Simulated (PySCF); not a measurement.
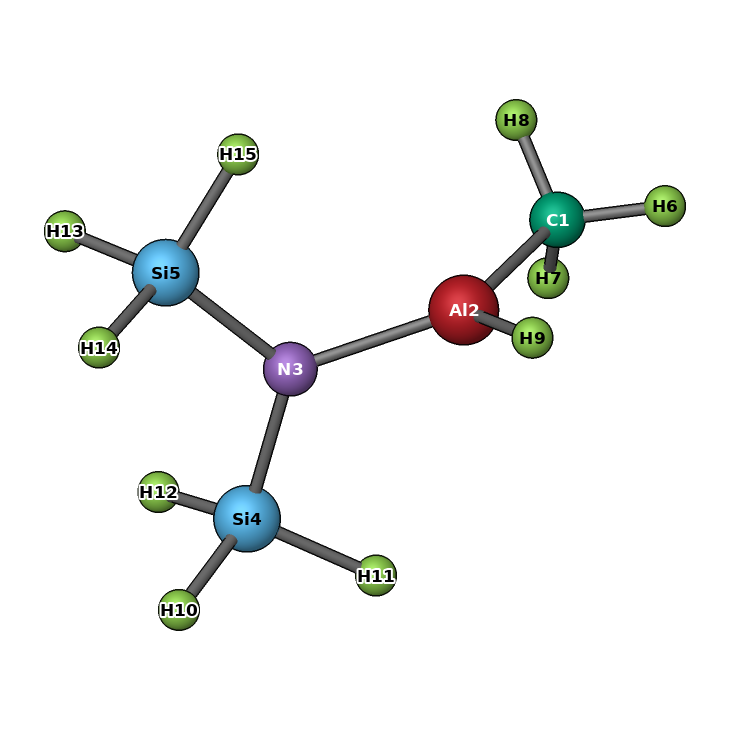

The questions are on isotropic NMR shieldings of the H atoms. The computed structure is the end point of a GFN2-xTB optimisation. No frequency run is at hand to confirm it as a minimum. Properties computed with GIAO PBE0/pcSseg-1 NMR shielding, non-relativistic, gas phase (PySCF 2.14.0).

Which H atom is the most shielded (lowest chemical shift)?

H7, H8 (31.72 ppm).

Which H atom is the least shielded (highest chemical shift)?

H9 (26.71 ppm).

How wide is the range of H shifts?

5.01 ppm.

Give the isotropic NMR shieldings of the H atoms atom by atom.

```
atom  σ (ppm)
  H6    31.64
  H7    31.72
  H8    31.72
  H9    26.71
 H10    26.91
 H11    26.89
 H12    26.86
 H13    26.93
 H14    26.89
 H15    26.88
```

The geometry is semi-empirical. Around Al, Si such bond lengths and angles can be off by a tenth of an ångström or more and by several degrees, and values that hang on the shape move with them.

Run time: the PBE0/pcSseg-1 NMR shielding run behind this (15 atoms in its input) took 28 s of wall time on one thread of Intel Xeon at 2.7 GHz, with a peak memory of 0.73 GiB. The host was shared, so the time is rough.
